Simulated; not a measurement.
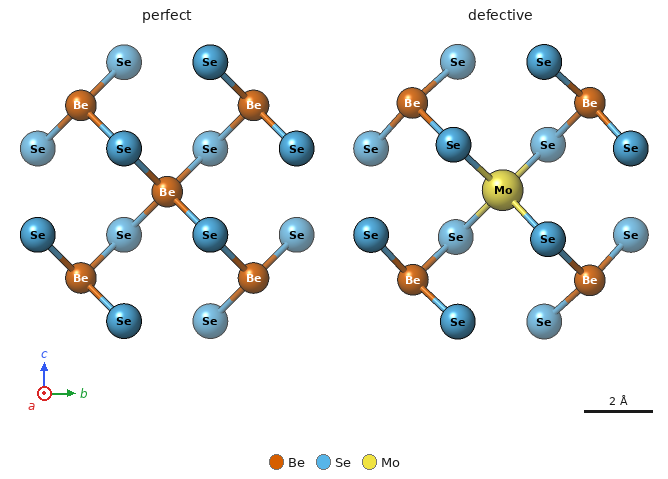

Left: perfect BeSe. Right: the same region with one point defect, after relaxing the atoms in a supercell of 64 sites. A ball-and-stick model of the atoms within 4.6 Å of one point, in a slice 3.4 Å thick across the line of sight, seen along the a axis.

Method: DFT, PBEsol, PAW, plane waves. Set-up: plane-wave cutoff 420 eV; k-point mesh 1 × 1 × 1; mesh shifted by (0.25, 0.25, 0.25); collinear spin. Fermi-Dirac smearing of 0.01 eV. A uniform background neutralises the charged cell. The axes drawn are those of the host's conventional cell.

What kind of defect was made?

Answer. A beryllium atom is replaced by molybdenum.

The charge state of the cell is +2.

How does the lattice respond?

Answer. In the host the Be atom has 4 Se at 2.22 Å; the Mo atom ends with 4 Se at 2.40 to 2.41 Å. Of the host's atoms, a selenium atom moves furthest from its site, by 0.21 Å. The Mo atom itself moves 0.07 Å from where it was put. The cell's net moment is 2.00 μB.

Limits of the set-up: the cell is charged, on a uniform background, and energies carry no finite-size correction.

Run time: the PBEsol relaxation behind this (64 atoms in its input) needed 5.9 s of wall time on one NVIDIA GB200 GPU, with 8 threads of Arm Neoverse V2. The machine was shared, so the time is rough. The program was a development build.
